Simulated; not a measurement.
# Ti2C: a closer look at a trial structure

This session takes a relaxed cell of Ti2C and sets out to compute bands, density of states and charges.

Computed with an electronic-structure code (DFT PBE, scalar-relativistic, plane waves, PAW, unless a step's input says otherwise).

## Step 1: The system as given

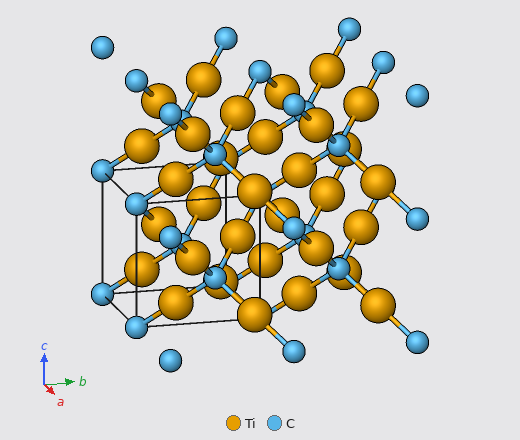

The starting structure, seen slightly off an axis (titanium amber, carbon blue). 2×2×2 cells are drawn. Atoms on the faces are drawn again on the opposite ones.

As a file:

```xyz
6
Lattice="4.5624 0.0000 0.0000 0.0000 4.5624 0.0000 0.0000 0.0000 4.5624" Properties=species:S:1:pos:R:3 pbc="T T T"
Ti    1.1406    1.1406    1.1406
Ti    3.4218    3.4218    1.1406
Ti    3.4218    1.1406    3.4218
Ti    1.1406    3.4218    3.4218
C     0.0000    0.0000    0.0000
C     2.2812    2.2812    2.2812
```

It is the end of an earlier relaxation with the same method, from a generated guess; it needn't be the stable form of this composition. At a tolerance of 0.05 Å it has space group Pn-3m (No. 224); it has 15.83 Å³/atom, an uncorrected energy of +0.21 eV/atom over the elements.

## Step 2: Bands, states and charges

input.yaml reads:

```yaml
crystal:
  lattice:
    - [4.5624388751, 0.0, 0.0]
    - [0.0, 4.5624388751, 0.0]
    - [0.0, 0.0, 4.5624388751]
  atoms:
    - { symbol: Ti, position: [0.25, 0.25, 0.25] }
    - { symbol: Ti, position: [0.75, 0.75, 0.25] }
    - { symbol: Ti, position: [0.75, 0.25, 0.75] }
    - { symbol: Ti, position: [0.25, 0.75, 0.75] }
    - { symbol: C, position: [0.0, 0.0, 0.0] }
    - { symbol: C, position: [0.5, 0.5, 0.5] }
basis:
  ecutwfc: 420
kpoints:
  mp_grid: { grid: [8, 8, 8] }
  band_path:
    path:
      - [[0.0, 0.0, 0.0], [0.0, 0.5, 0.0], [0.5, 0.5, 0.0], [0.0, 0.0, 0.0], [0.5, 0.5, 0.5], [0.0, 0.5, 0.0]]
      - [[0.5, 0.5, 0.5], [0.5, 0.5, 0.0]]
    npoints: 14
hamiltonian:
  xc: pbe
scf:
  occupations: { method: gaussian, width: 0.1 }
  n_extra_bands: 15
output:
  forces: true
  stress: true
  eigenvalues: true
  populations: true
  dos: { projected: true, de: 0.02, nscf_kmesh: { grid: [10, 10, 10] } }
  bader: true
```

Started as:

```console
$ dft run input.yaml --threads 1 --pin off --max-ram 2560MiB --backend cpu --events-out ev --progress --plain --runs-dir out
```

Standard output:

```text
Warning: RAYON_NUM_THREADS=1 ignored (pool sized by the plan → 1); use --threads N
scf.n_extra_bands = 15 over 28 filled bands (N_el = 56.0): the run solves 43 bands
Engine: dft, x86_64-unknown-linux-gnu
Pseudopotentials: kind: paw
Pseudopotential: Ti, paw, valence charge 12, recommended cutoff 420 eV (normal), Ti.paw
Pseudopotential: C, paw, valence charge 4, recommended cutoff 420 eV (normal), C.paw
Functional definition: PBE
  parameter kappa = 0.804
  parameter beta = 0.06672455060314922
  exchange = pbe_x(kappa = kappa, mu = beta*pi^2/3)
  correlation = pbe_c(beta = beta)
Crystal: 6 atoms, lattice volume = 94.971 Å³
Basis set: ecut = 420 eV, 1863 PW (Γ), exchange–correlation on 64×64×64 points (8 copies of the dense FFT grid, shifted against one another)
Bands: 43, of which v1, the nominal top of the filled ones, is band 28 counted from 1 (27 counted from 0)
Symmetry: 48 space group operations
Space group: Pn-3m (ITA 224), of the structure as read, at distance tolerance 4.6e-5 Å
k-points: 35 of 512
Non-local potential: Ti, projectors of the file, l = 0: 3, l = 1: 2, l = 2: 3, l = 3: 1
Non-local potential: C, projectors of the file, l = 0: 2, l = 1: 2, l = 2: 1
PAW form: soft (Blöchl's): semilocal exchange-correlation on the pseudo side does not see the compensation charge
PAW one-centre angular grid: Ti, 590 points (default); XC on 64 Gauss nodes
PAW one-centre angular grid: C, 110 points (default); XC on 64 Gauss nodes
Initial density: superposition of atomic densities (neutral atoms: chi_scale 0, normalization atom), corrected by the library's trained network
Initial wavefunctions: pseudopotential atomic-orbital guess
Functional: x = pbe(κ = 0.804, μ = 0.2195149727645171), c = pbe(β = 0.06672455060314922)
SCF iter   1: F=—  HF=-10499.321147 eV  |F-HF|=—  |Δ(HF+E_count)|=         —  Δρ=9.69e-3  dr2=6.19e-2  ethr=1.77e-3  ⟨swp⟩=5.3  Hψ=5025  notcnv=0
preconditioner: auto → Kerker (q_TF=auto, 2.498 Å⁻¹)  [metal: Δε(μ)=0.003 eV  Ē_g=5.494 eV  σ=0.100 eV  W_gap=0.02  n_scr=26 (ndim 8)  ℏωp=18.7 eV  f_vac=0.000  D(μ)=7.95/eV (n_scr^D=80)]
SCF iter   2: F=—  HF=-10499.310060 eV  |F-HF|=—  |Δ(HF+E_count)|=   1.11e-2  Δρ=4.72e-3  dr2=1.69e-2  ethr=1.11e-4  ⟨swp⟩=1.0  Hψ=1785  notcnv=0
SCF iter   3: F=—  HF=-10499.307479 eV  |F-HF|=—  |Δ(HF+E_count)|=   2.58e-3  Δρ=7.46e-4  dr2=5.56e-4  ethr=3.02e-5  ⟨swp⟩=2.0  Hψ=1671  notcnv=0
SCF iter   4: F=—  HF=-10499.307448 eV  |F-HF|=—  |Δ(HF+E_count)|=   3.16e-5  Δρ=1.49e-4  dr2=2.36e-5  ethr=9.93e-7  ⟨swp⟩=2.1  Hψ=1570  notcnv=0
SCF iter   5: F=—  HF=-10499.307293 eV  |F-HF|=—  |Δ(HF+E_count)|=   1.55e-4  Δρ=3.52e-5  dr2=1.10e-6  ethr=4.22e-8  ⟨swp⟩=1.4  Hψ=1438  notcnv=0
SCF iter   6: F=—  HF=-10499.307293 eV  |F-HF|=—  |Δ(HF+E_count)|=   2.04e-7  Δρ=1.16e-5  dr2=1.04e-7  ethr=1.79e-10  ⟨swp⟩=7.6  Hψ=5891  notcnv=0
SCF iter   7: F=-10499.307293 eV  HF=-10499.307293 eV  |F-HF|=1.28e-9  |Δ(HF+E_count)|=   1.20e-8  Δρ=2.54e-6  dr2=5.83e-9  ethr=1.79e-10  ⟨swp⟩=4.3  Hψ=4189  notcnv=0
SCF 1 converged in 7 iterations: F = -10499.307293 eV  dr2 = 5.83e-9
NSCF: frozen V_eff on 86 k-points
NSCF: frozen V_eff on 56 k-points
```

Run time: 3.1 min. Hardware: 1 thread of Intel Xeon Platinum 8259CL at 2.50GHz (Skylake/Cascade Lake), shared host.

It was stopped at the time limit.

## Step 3: Electronic structure at the relaxed geometry

Changes to input.yaml since step 2:

```diff
@@ -16,7 +16,2 @@
   mp_grid: { grid: [8, 8, 8] }
-  band_path:
-    path:
-      - [[0.0, 0.0, 0.0], [0.0, 0.5, 0.0], [0.5, 0.5, 0.0], [0.0, 0.0, 0.0], [0.5, 0.5, 0.5], [0.0, 0.5, 0.0]]
-      - [[0.5, 0.5, 0.5], [0.5, 0.5, 0.0]]
-    npoints: 14
 hamiltonian:
@@ -32,2 +27,6 @@
   dos: { projected: true, de: 0.02, nscf_kmesh: { grid: [10, 10, 10] } }
-  bader: true
+  bader: false
+  write_density: true
+  write_potential: true
+  elf: true
+  volumetric_format: npy
```

Started as:

```console
$ dft run input.yaml --threads 1 --pin off --max-ram 2560MiB --backend cpu --events-out ev --progress --plain --runs-dir out
```

Standard output:

```text
Warning: RAYON_NUM_THREADS=1 ignored (pool sized by the plan → 1); use --threads N
scf.n_extra_bands = 15 over 28 filled bands (N_el = 56.0): the run solves 43 bands
[... 9 set-up lines as earlier in the session ...]
Crystal: 6 atoms, lattice volume = 94.971 Å³
Basis set: ecut = 420 eV, 1863 PW (Γ), exchange–correlation on 64×64×64 points (8 copies of the dense FFT grid, shifted against one another)
Bands: 43, of which v1, the nominal top of the filled ones, is band 28 counted from 1 (27 counted from 0)
[... 2 set-up lines as earlier in the session ...]
k-points: 35 of 512
[... 8 set-up lines as earlier in the session ...]
SCF iter   1: F=—  HF=-10499.321147 eV  |F-HF|=—  |Δ(HF+E_count)|=         —  Δρ=9.69e-3  dr2=6.19e-2  ethr=1.77e-3  ⟨swp⟩=5.3  Hψ=5025  notcnv=0
preconditioner: auto → Kerker (q_TF=auto, 2.498 Å⁻¹)  [metal: Δε(μ)=0.003 eV  Ē_g=5.494 eV  σ=0.100 eV  W_gap=0.02  n_scr=26 (ndim 8)  ℏωp=18.7 eV  f_vac=0.000  D(μ)=7.95/eV (n_scr^D=80)]
SCF iter   2: F=—  HF=-10499.310060 eV  |F-HF|=—  |Δ(HF+E_count)|=   1.11e-2  Δρ=4.72e-3  dr2=1.69e-2  ethr=1.11e-4  ⟨swp⟩=1.0  Hψ=1785  notcnv=0
SCF iter   3: F=—  HF=-10499.307479 eV  |F-HF|=—  |Δ(HF+E_count)|=   2.58e-3  Δρ=7.46e-4  dr2=5.56e-4  ethr=3.02e-5  ⟨swp⟩=2.0  Hψ=1671  notcnv=0
SCF iter   4: F=—  HF=-10499.307448 eV  |F-HF|=—  |Δ(HF+E_count)|=   3.16e-5  Δρ=1.49e-4  dr2=2.36e-5  ethr=9.93e-7  ⟨swp⟩=2.1  Hψ=1570  notcnv=0
SCF iter   5: F=—  HF=-10499.307293 eV  |F-HF|=—  |Δ(HF+E_count)|=   1.55e-4  Δρ=3.52e-5  dr2=1.10e-6  ethr=4.22e-8  ⟨swp⟩=1.4  Hψ=1438  notcnv=0
SCF iter   6: F=—  HF=-10499.307293 eV  |F-HF|=—  |Δ(HF+E_count)|=   2.04e-7  Δρ=1.16e-5  dr2=1.04e-7  ethr=1.79e-10  ⟨swp⟩=10.8  Hψ=8705  notcnv=0
SCF iter   7: F=-10499.307293 eV  HF=-10499.307293 eV  |F-HF|=1.29e-9  |Δ(HF+E_count)|=   1.19e-8  Δρ=2.54e-6  dr2=5.84e-9  ethr=1.79e-10  ⟨swp⟩=7.2  Hψ=6678  notcnv=0
SCF 1 converged in 7 iterations: F = -10499.307293 eV  dr2 = 5.84e-9
NSCF: frozen V_eff on 56 k-points
SCF converged after 7 iterations
Free energy (F): -10499.307293 eV
Harris-Foulkes:  -10499.307293 eV  (|F-HF|=1.29e-9)
Internal energy: -10499.267994 eV  (E = F + TS)
E sigma→0 (E₀):  -10499.287644 eV
Entropy (-TS):   -0.039299 eV (-6.550 meV/atom)
Fermi energy:    10.820933 eV
--- Per-component energies (eV) ---
  E_band       = -738.084053
  E_kinetic    = 1261.708065
  E_local      = -3974.636843  (includes V_loc(G=0)·N_el)
  E_nonlocal   = 84.876821
  E_hartree    = 1593.797841
  E_xc         = -484.468329
  E_vxc        = -604.718749  (∫ρ·V_xc dr)
  E_paw        = -4386.314637  (= ΣΔE_a)
  E_vpaw       = -692.905845  (= ΣTr[D̂ρ^β])
  E_aug_tail   = 0.000415  (compensation charges beyond the density's cutoff)
  E_ewald      = -4594.231326
  E_smearing   = -0.039299  (= −TS)
  E_closure    = -0.000000  (closes the sum)
  Σ components = -10499.307293   (vs F -10499.307293, Δ=0.00e0)
--- Forces (eV/Å), atoms counted from 1 ---
  atom   1  Ti     0.00000000    -0.00000000     0.00000000
  atom   2  Ti     0.00000000    -0.00000000    -0.00000000
  atom   3  Ti     0.00000000     0.00000000     0.00000000
  atom   4  Ti     0.00000000    -0.00000000     0.00000000
  atom   5  C      0.00000000    -0.00000000     0.00000000
  atom   6  C      0.00000000     0.00000000     0.00000000
  max |Σ_I F_I| component: 3.47e-18 eV/Å
--- Stress (GPa, compression-positive) ---
        0.016423      -0.000000       0.000000
       -0.000000       0.016423      -0.000000
        0.000000      -0.000000       0.016423
  P = ⅓ Tr σ = 0.0164 GPa (0.164 kbar)
--- Band table (eV; the first three rows and the last of 35) ---
  k-point 0: bands = ["-46.2932", "-46.2447", "-46.2447", "-46.2447", "-22.7260", "-22.7260", "-22.6179", "-22.5881", "-22.5881", "-22.5881", "-22.5510", "-22.5510", "-22.5510", "-22.3307", "-22.3307", "-22.3307", "-0.4785", "2.3865", "6.2146", "6.2146", "6.2146", "7.2574", "9.4824", "9.4824", "10.1228", "10.1228", "10.1228", "10.6029", "10.6029", "10.6029", "12.2359", "12.2359", "12.3879", "12.3879", "12.7550", "12.7550", "12.7550", "13.1658", "13.1658", "13.1658", "13.3622", "13.3622", "13.3622"]
  k-point 1: bands = ["-46.2913", "-46.2465", "-46.2447", "-46.2447", "-22.7208", "-22.7191", "-22.6078", "-22.5934", "-22.5869", "-22.5869", "-22.5576", "-22.5509", "-22.5509", "-22.3424", "-22.3325", "-22.3325", "-0.3928", "2.2278", "6.3122", "6.3122", "6.3521", "7.3183", "9.3600", "9.5302", "9.7328", "9.7328", "10.0911", "10.6985", "10.8019", "10.8019", "11.8452", "11.9156", "12.3874", "12.4164", "12.7835", "12.8621", "12.8621", "13.1225", "13.1225", "13.1568", "13.4615", "13.4615", "13.8167"]
  k-point 2: bands = ["-46.2861", "-46.2518", "-46.2447", "-46.2447", "-22.7059", "-22.6997", "-22.6084", "-22.5840", "-22.5840", "-22.5788", "-22.5763", "-22.5505", "-22.5505", "-22.3755", "-22.3367", "-22.3367", "-0.1435", "1.8206", "6.5979", "6.5979", "6.6966", "7.4730", "9.0532", "9.0532", "9.1208", "9.6745", "9.9352", "10.8603", "11.0715", "11.0715", "11.2492", "11.4068", "12.4019", "12.4985", "12.7296", "12.7348", "12.7348", "13.0674", "13.1332", "13.1332", "13.9052", "13.9052", "14.6693"]
  k-point 34: bands = ["-46.2603", "-46.2554", "-46.2554", "-46.2554", "-22.7353", "-22.7353", "-22.7353", "-22.6330", "-22.5380", "-22.5380", "-22.5349", "-22.5349", "-22.5349", "-22.3273", "-22.3273", "-22.3273", "0.0241", "2.1044", "6.5813", "6.5813", "6.5813", "8.4202", "8.4202", "8.4202", "9.2965", "9.2965", "9.2965", "11.1246", "11.1246", "11.2818", "11.2818", "11.2818", "12.7093", "12.7093", "12.7093", "13.1035", "13.1035", "13.2439", "13.2439", "13.2439", "15.0181", "15.0181", "15.0181"]
--- Löwdin populations: 6 sites ---
  site symbol       q [e]
     0     Ti     11.4457
     1     Ti     11.4457
     2     Ti     11.4457
     3     Ti     11.4457
     4      C      4.9186
     5      C      4.9186
  spilling = 0.006787 (of n_electrons = 56.000000)
```

Run time: 23 s. Hardware: 1 thread of Intel Xeon Platinum 8259CL at 2.50GHz (Skylake/Cascade Lake), shared host; peak memory 0.49 GiB.

Per atom:

```
atom  Löwdin electrons
 Ti1             11.45
 Ti2             11.45
 Ti3             11.45
 Ti4             11.45
  C5              4.92
  C6              4.92
```

The Löwdin counts miss 0.38 of the 56 electrons, which the atomic orbitals do not span, so they are no charges.

States per cell in windows of 1 eV, from dos.tsv and pdos.tsv (zero at the Fermi level):

```csv
from,to,total,Ti 4s,Ti 3d,C 2p
-8,-7,0.00,0.00,0.00,0.00
-7,-6,0.00,0.00,0.00,0.00
-6,-5,0.00,0.00,0.00,0.00
-5,-4,3.12,0.46,0.97,1.57
-4,-3,3.66,0.46,1.29,1.63
-3,-2,4.67,0.16,1.81,2.44
-2,-1,4.48,0.70,3.11,0.59
-1,0,3.98,0.34,3.24,0.21
0,1,8.52,0.24,7.46,0.44
1,2,7.73,0.07,7.36,0.16
```

The solved bands begin to run out at 2.5 eV, so nothing above is shown.

Below -8 eV lie 36 or so more states.

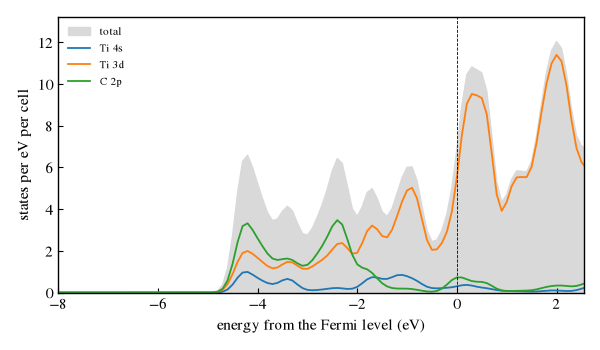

Total and projected density of states, smoothed over about 0.40 eV.

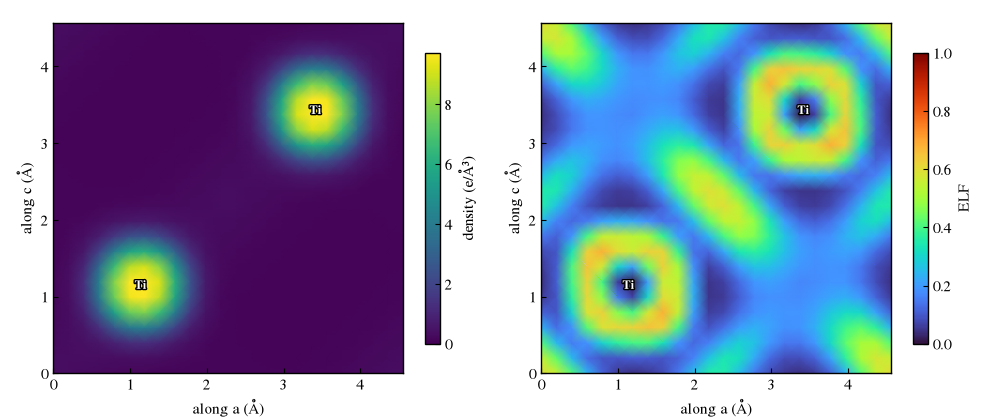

Density (left) and ELF (right) in a lattice plane of the grid's cell (edges 4.56 and 4.56 Å, at 0.250 of the third edge), which holds Ti. Only atoms in the plane are labelled. Both are smooth fields of the valence electrons: close to the nuclei they are not physical.

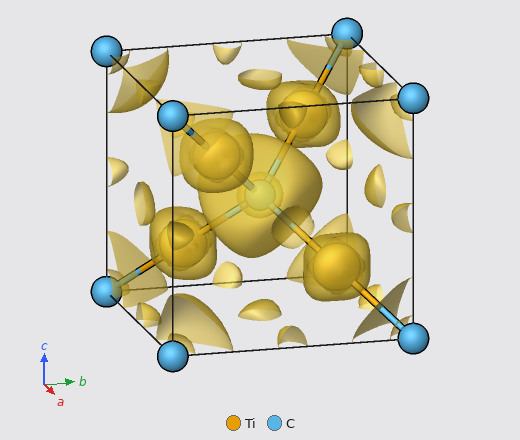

Surface of ELF = 0.59, drawn in one cell.

The highest ELF values outside the cores: 0.81 beside C, off the lines to its neighbours, 0.8 Å from C; 0.65 between the atoms, 1.9 Å from Ti.

## Step 4: Variant: mp_grid.shift [0.5, 0.5, 0.5]

Changes to input.yaml since step 3:

```diff
@@ -15,3 +15,3 @@
 kpoints:
-  mp_grid: { grid: [8, 8, 8] }
+  mp_grid: { grid: [8, 8, 8], shift: [0.5, 0.5, 0.5] }
 hamiltonian:
@@ -20,13 +20,5 @@
   occupations: { method: gaussian, width: 0.1 }
-  n_extra_bands: 15
 output:
   forces: true
+  eigenvalues: true
   stress: true
-  eigenvalues: true
-  populations: true
-  dos: { projected: true, de: 0.02, nscf_kmesh: { grid: [10, 10, 10] } }
-  bader: false
-  write_density: true
-  write_potential: true
-  elf: true
-  volumetric_format: npy
```

Started as:

```console
$ dft run input.yaml --threads 1 --pin off --max-ram 2560MiB --backend cpu --events-out ev --progress --plain --runs-dir out
```

Standard output, cut to the lines that bear on the results:

```text
Warning: RAYON_NUM_THREADS=1 ignored (pool sized by the plan → 1); use --threads N
[...]
[... 4 set-up lines as earlier in the session ...]
[...]
Crystal: 6 atoms, lattice volume = 94.971 Å³
Basis set: ecut = 420 eV, 1863 PW (Γ), exchange–correlation on 64×64×64 points (8 copies of the dense FFT grid, shifted against one another)
Bands: 34, of which v1, the nominal top of the filled ones, is band 28 counted from 1 (27 counted from 0)
[... 2 set-up lines as earlier in the session ...]
k-points: 20 of 512
[...]
SCF iter   1: F=—  HF=-10499.328940 eV  |F-HF|=—  |Δ(HF+E_count)|=         —  Δρ=9.32e-3  dr2=5.55e-2  ethr=1.77e-3  ⟨swp⟩=5.5  Hψ=2761  notcnv=0
[...]
SCF iter   7: F=-10499.314564 eV  HF=-10499.314564 eV  |F-HF|=2.29e-8  |Δ(HF+E_count)|=   1.24e-7  Δρ=6.99e-6  dr2=4.72e-8  ethr=1.79e-10  ⟨swp⟩=6.8  Hψ=2576  notcnv=0
[...]
SCF converged after 7 iterations
Free energy (F): -10499.314564 eV
[...]
E sigma→0 (E₀):  -10499.300291 eV
Entropy (-TS):   -0.028546 eV (-4.758 meV/atom)
Fermi energy:    10.809984 eV
[...]
--- Forces (eV/Å), atoms counted from 1 ---
  atom   1  Ti     0.00000000    -0.00000000    -0.00000000
  atom   2  Ti     0.00000000    -0.00000000     0.00000000
  atom   3  Ti     0.00000000    -0.00000000     0.00000000
  atom   4  Ti     0.00000000    -0.00000000     0.00000000
  atom   5  C      0.00000000     0.00000000    -0.00000000
  atom   6  C      0.00000000     0.00000000    -0.00000000
[...]
--- Stress (GPa, compression-positive) ---
       -0.018021       0.000000       0.000000
        0.000000      -0.018021       0.000000
        0.000000       0.000000      -0.018021
  P = ⅓ Tr σ = -0.0180 GPa (-0.180 kbar)
--- Band table (eV; the first three rows and the last of 20) ---
[...]
```

Wall time 7.4 s (1 thread of Intel Xeon Platinum 8259CL at 2.50GHz (Skylake/Cascade Lake), shared host); peak memory 0.41 GiB.

| run | ending | energy change | pressure (GPa) | gap (eV) | force (eV/Å) | cycles | time |
| --- | --- | --- | --- | --- | --- | --- | --- |
| step 3 | converged | 0 | 0.0 | 0.00 | 0.00 | 7 | 23 s |
| variant | converged | -1.2 meV/atom | 0.0 | 0.00 | 0.00 | 7 | 7.4 s |

Changing the k-point mesh moves the energy by -1.2 meV/atom. Sampling errors of the energy have no fixed sign.

## Step 5: Results

| quantity | value |
| --- | --- |
| gap | none (metal) |
| states at the Fermi level | 5.24 per eV per cell |

In words: Bands cross the Fermi level: a metal at this level of theory. Of the projected weight within 0.25 eV of the Fermi level, the largest part is Ti 3d (85 %).
